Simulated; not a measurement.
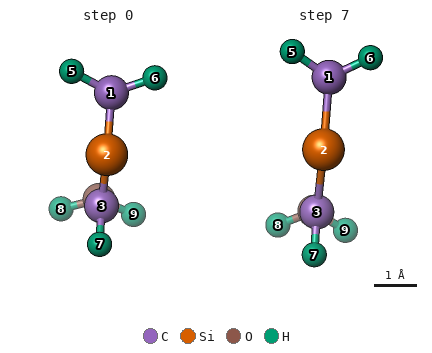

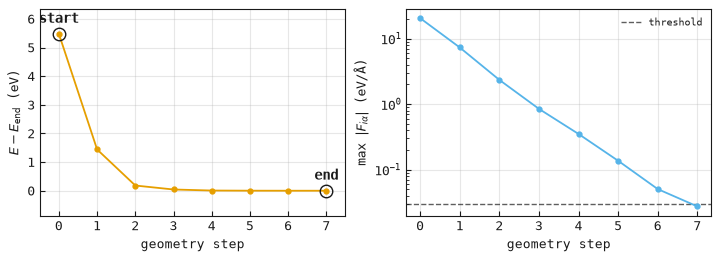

First and last geometry of a relaxation of C2H5OSi (charge +1), with the history of the run. A ball-and-stick model, seen from a free direction.



Theory: RKS PBE-D4/def2-SVP.

Input
```yaml
crystal:
  periodic: [false, false, false]
  atoms:
    - {symbol: C, position_ang: [-0.334088, 1.680548, -0.691197]}
    - {symbol: Si, position_ang: [0.155993, 0.285358, -0.839247]}
    - {symbol: C, position_ang: [0.373134, -0.942669, -0.240687]}
    - {symbol: O, position_ang: [-0.048390, -0.950126, 1.195671]}
    - {symbol: H, position_ang: [0.488254, 2.403317, -0.579709]}
    - {symbol: H, position_ang: [-1.339742, 1.818902, -1.116442]}
    - {symbol: H, position_ang: [0.796461, -1.762864, -0.784115]}
    - {symbol: H, position_ang: [0.749289, -1.012612, 1.762249]}
    - {symbol: H, position_ang: [-0.840912, -1.519855, 1.293478]}
basis:
  gaussian: {orbitals: def2-SVP}
total_charge: 1
hamiltonian: {xc: pbe, dispersion: d4}
relax: {f_tol: 0.03, max_steps: 250}
```

Launched with:
```bash
dft run in.yaml --threads 2 --pin off --events-out ev --progress --plain --max-ram 4352MiB
```

### What do the curves and the structures tell?

It converged. The largest moves after the best rigid fit, 0.55 Å, are those of H5 and H6. Largest moves by element: H 0.55 Å, C 0.42 Å, O 0.31 Å, Si 0.16 Å. Among the contacts that change: Si2–O4 2.389 → 2.784 Å, Si2–C3 1.383 → 1.730 Å, C1–Si2 1.486 → 1.727 Å, C3–H7 1.071 → 1.099 Å. Bond angles that change, for instance: H8–O4–H9 124.2° → 109.6°, H5–C1–H6 129.7° → 115.4°, O4–C3–H7 126.5° → 112.2°. Over 7 geometry steps the energy falls by 5.479 eV. Largest force component: 21 eV/Å at the start, 0.028 eV/Å at the end.

The run behind this (9 atoms in its input) needed 6 s (wall time) on 2 threads of Intel Xeon 6975P-C. The host was shared, and the program was a development build.
